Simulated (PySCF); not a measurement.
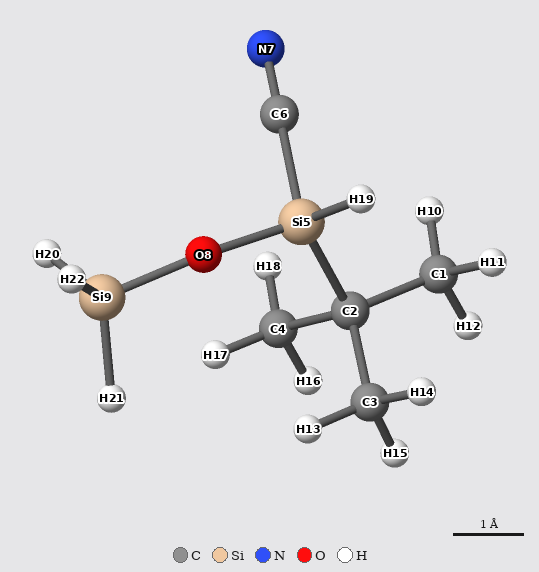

This is the input geometry for a relaxation of C$_{5}$H$_{13}$NOSi$_{2}$. A ball-and-stick model, seen at a tilt.

The start comes from GFN2-xTB. Its atoms were then displaced at random by about 0.01 Å.

Theory: PySCF, PBE0-D3(BJ)/def2-SVP geometry optimisation, gas phase.

```xyz
22

C    -2.1607   -0.6996    0.5440
C    -0.9168   -0.1134   -0.1031
C    -1.2898    1.1509   -0.8979
C    -0.3037   -1.1480   -1.0711
Si    0.3697    0.3092    1.2441
C     0.7635   -1.2786    2.1435
N     0.9978   -2.2753    2.6781
O     1.7652    0.8808    0.6165
Si    3.0208    1.0040   -0.3667
H    -1.9655   -1.5839    1.1097
H    -2.6340    0.0442    1.2318
H    -2.9118   -0.9134   -0.2195
H    -0.4102    1.5992   -1.3536
H    -1.7399    1.9032   -0.2336
H    -1.9834    0.9057   -1.6820
H    -1.0614   -1.3660   -1.8420
H     0.5721   -0.7685   -1.5447
H    -0.1052   -2.0689   -0.5393
H    -0.0491    1.3114    2.2309
H     3.6382   -0.3047   -0.4457
H     2.4825    1.4041   -1.7018
H     3.8566    2.0119    0.2160
```

### Where does the relaxation end?

After 23 geometry steps the energy has fallen by 0.301 eV. H21 moves most after the best rigid fit: 0.76 Å. By element the largest moves are H 0.76 Å, N 0.31 Å, O 0.30 Å, Si 0.23 Å, C 0.22 Å. Near-neighbour distances that change, for instance: O8–Si9 1.600 → 1.663 Å, Si9–H22 1.433 → 1.489 Å, Si9–H20 1.449 → 1.492 Å, C1–H10 1.068 → 1.102 Å. Among the angles between lasting bonds that change: Si5–O8–Si9 159.0° → 148.4°, O8–Si5–H19 105.3° → 109.3°, H20–Si9–H22 114.1° → 110.1°. Among other motions, groups turn about Si5–O8 by about 50°, O8–Si9 by about 35°.

Final geometry:

```xyz
22

C    -2.1501   -0.7530    0.5996
C    -0.9911   -0.0777   -0.1395
C    -1.4749    1.1937   -0.8449
C    -0.3708   -1.0435   -1.1533
Si    0.3170    0.4154    1.1219
C     0.8668   -1.1479    1.9933
N     1.1971   -2.1446    2.4862
O     1.6499    1.0799    0.4182
Si    3.1573    0.8595   -0.2492
H    -1.8306   -1.6722    1.1159
H    -2.6088   -0.0856    1.3473
H    -2.9411   -1.0345   -0.1168
H    -0.6519    1.7142   -1.3599
H    -1.9376    1.9045   -0.1413
H    -2.2351    0.9395   -1.6038
H    -1.1249   -1.3405   -1.9025
H     0.4686   -0.5831   -1.6984
H    -0.0020   -1.9636   -0.6723
H    -0.2025    1.3405    2.1633
H     3.7172   -0.4548    0.1814
H     3.0395    0.8904   -1.7365
H     4.0429    1.9678    0.2047
```

After the run, drawn alike:

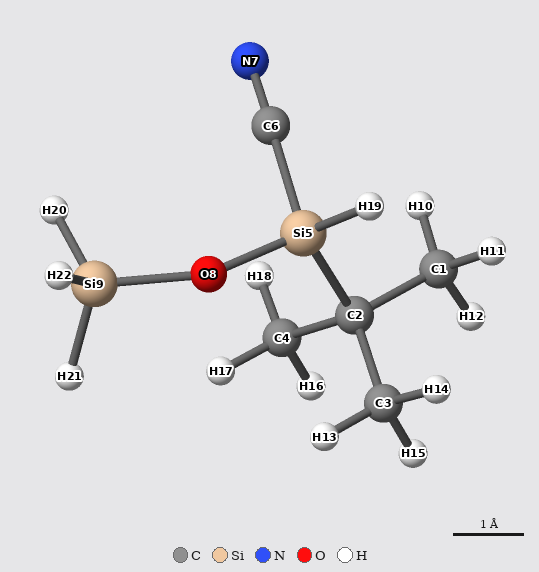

Time and hardware: the PBE0-D3(BJ)/def2-SVP geometry optimisation behind this (22 atoms in its input) took 6.4 min of wall time on one thread of AMD EPYC 9R14, with a peak memory of 0.9 GiB. The host was shared with other jobs.
